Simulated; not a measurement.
**H6N2OSi···H2: density, localisation and related maps**

```csv
atom,x (Å),y (Å),z (Å)
Si,-0.2120,0.2912,-0.5270
O,-0.1474,-0.8225,0.7223
H,-0.9896,-1.2617,0.9035
N,1.4093,0.3179,-1.0768
H,1.9821,-0.5150,-1.0636
H,1.7291,1.0061,-1.7438
N,-0.6376,1.9246,-0.1914
H,-1.6071,2.2157,-0.1977
H,-0.0798,2.4868,0.4406
H,-1.3015,-0.1640,-1.4423
H,1.3880,-2.3891,3.1676
H,1.1144,-1.9826,2.6062
```

All numbers below come from RKS B3LYP/6-31G* in the program.

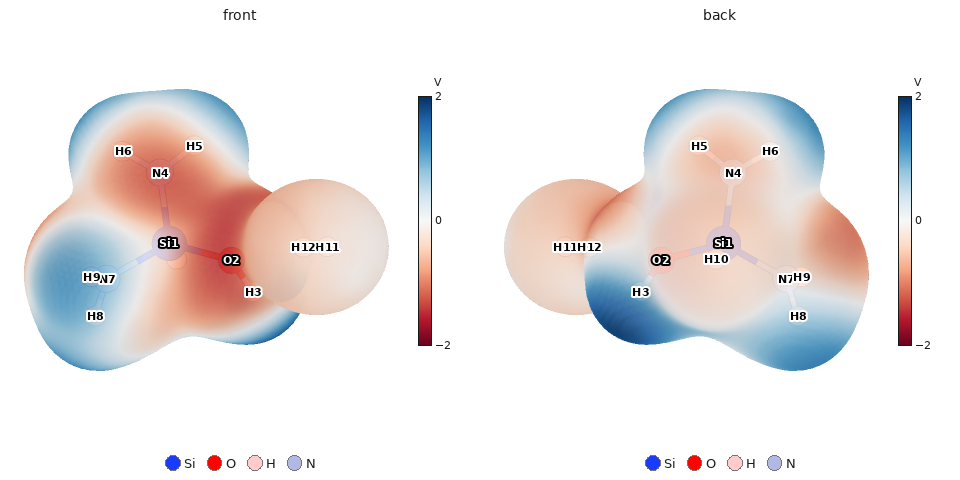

Figure 1. The molecular electrostatic potential painted on the density surface at 0.001 e/bohr³, seen from the front and from behind; the colour scale runs from red (negative) to blue (positive).

**Which sites attract a positive test charge, and which a negative one?**

A positive charge is drawn to the negative regions and a negative charge to the positive ones. The most negative region (about −1.4 V) lies over O2, the most positive (about +1.8 V) over H3. O2 is a likely acceptor of a hydrogen bond.

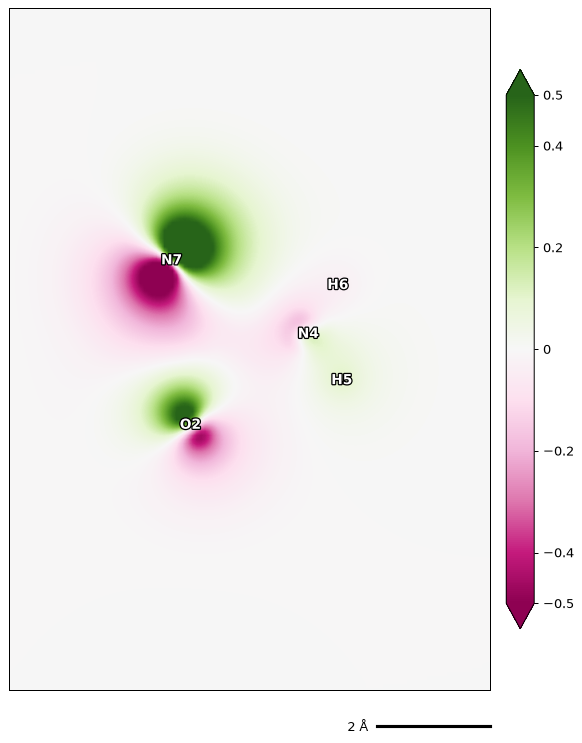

Figure 2. The HOMO−1 on the plane of atoms H5, N4 and H6 (values in Å⁻³ᐟ²; the overall sign is arbitrary).

**Describe this orbital and give its energy.**

Its weight (Hirshfeld) is mainly on N7 (about 60 %) and O2 (about 10 %). Its energy is −6.89 eV.

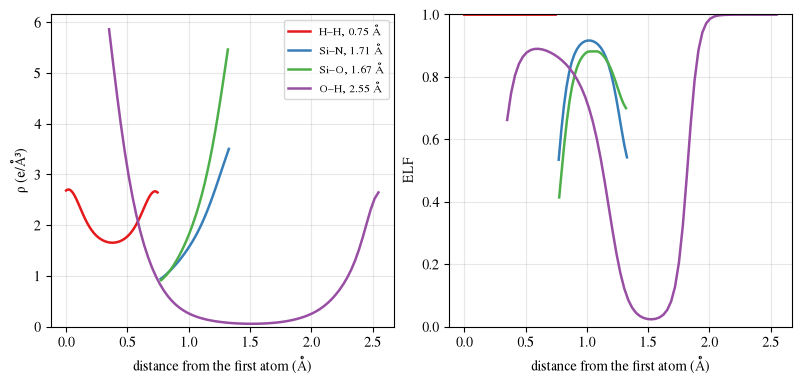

Figure 3. Total electron density and electron localisation function along straight lines between neighbouring atoms. The curves leave out the atomic cores.

**Compare the contacts.**

H–H (0.75 Å): the density is about 1.7 e/Å³ at the midpoint; the ELF is about 1 at the midpoint.
Si–N (1.71 Å): ρ at the midpoint is about 1.1 e/Å³; the ELF peaks at about 0.90 between the atoms; a polar covalent bond.
Si–O (1.67 Å): the density is about 1.1 e/Å³ at the midpoint; the ELF peaks at about 0.90 between the atoms; a shared but strongly polarised pair.
O2···H12 (2.55 Å): the density falls to about 0.06 e/Å³ on the way; the ELF dips to about 0 between them: a weak contact between the two molecules.

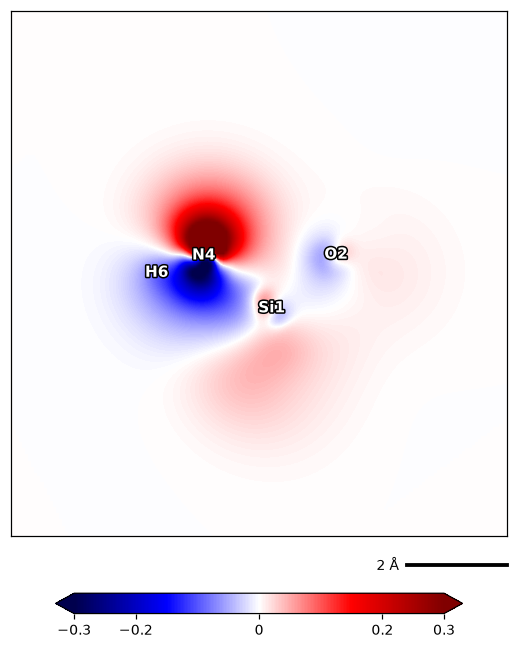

Figure 4. The HOMO on the plane of atoms O2, Si1 and N4 (values in Å⁻³ᐟ²; the overall sign is arbitrary).

**Where does this orbital lie, and at what energy?**

By Hirshfeld shares it lies mainly on N4 (about 65 %) and N7 (about 10 %). Its energy is −6.69 eV.

Cost: the B3LYP/6-31G* relaxation behind this (12 atoms in its input) took 2.1 min (wall time) on one thread of Intel Xeon at 2.6 GHz (Ice Lake), with a peak memory of 0.17 GiB. The command was `dft run input.yaml --threads 1 --pin off --max-ram 2048MiB --backend cpu --events-out ev --progress --plain --runs-dir out`. The host was shared, and the program was a development build.
